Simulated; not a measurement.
# Infrared and Raman lines of MgH₂

MgH₂, trigonal, space group P3̄m1 (No. 164), with a = 2.950 Å and c = 4.185 Å. The modes were computed with LDA by linear response. Each line is drawn with a width of 10 cm⁻¹, chosen for the plot; the lines are those of transverse modes, and the longitudinal ones of polar modes lie higher.

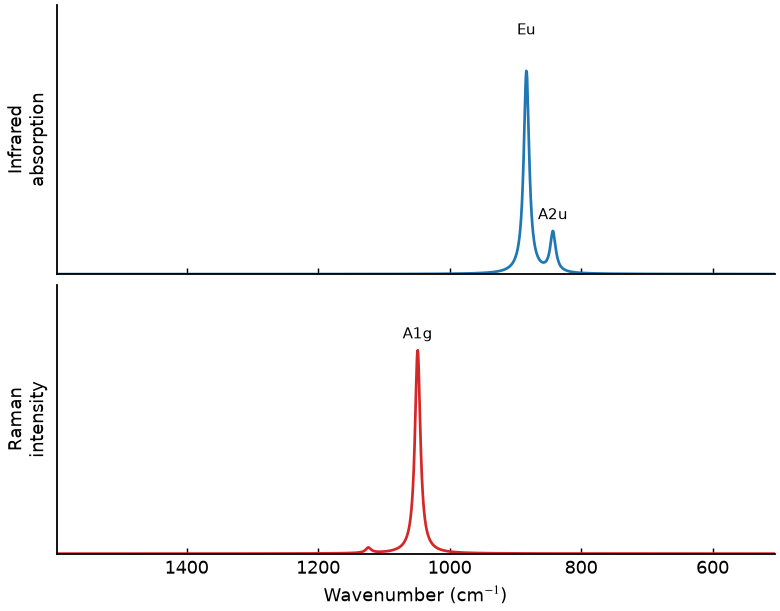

Of the 9 modes at the zone centre three are acoustic. The other 6 lie at four frequencies. The strongest infrared line is the Eu one at 883.1 cm⁻¹. In the Raman spectrum the A1g mode at 1048.6 cm⁻¹ stands out. No mode appears in both spectra, as must be in a crystal with inversion symmetry.

| frequency (cm⁻¹) | modes | symmetry | infrared (strongest = 100) | Raman (strongest = 100) |
| --- | --- | --- | --- | --- |
| 842.8 | 1 | A2u | 20 | 0 |
| 883.1 | 2 | Eu | 100 | 0 |
| 1048.6 | 1 | A1g | 0 | 100 |
| 1123.5 | 2 | Eg | 0 | 2.6 |

The structure was drawn up for calculations; no measured crystal of this kind stands behind it.

The run (DFPT phonons and Raman tensors, LDA, MgH2, 3 atoms, k-mesh 9×9×6, cutoff 1142.9 eV) took 4.1 min on 4 threads of Arm Neoverse V1, shared host.
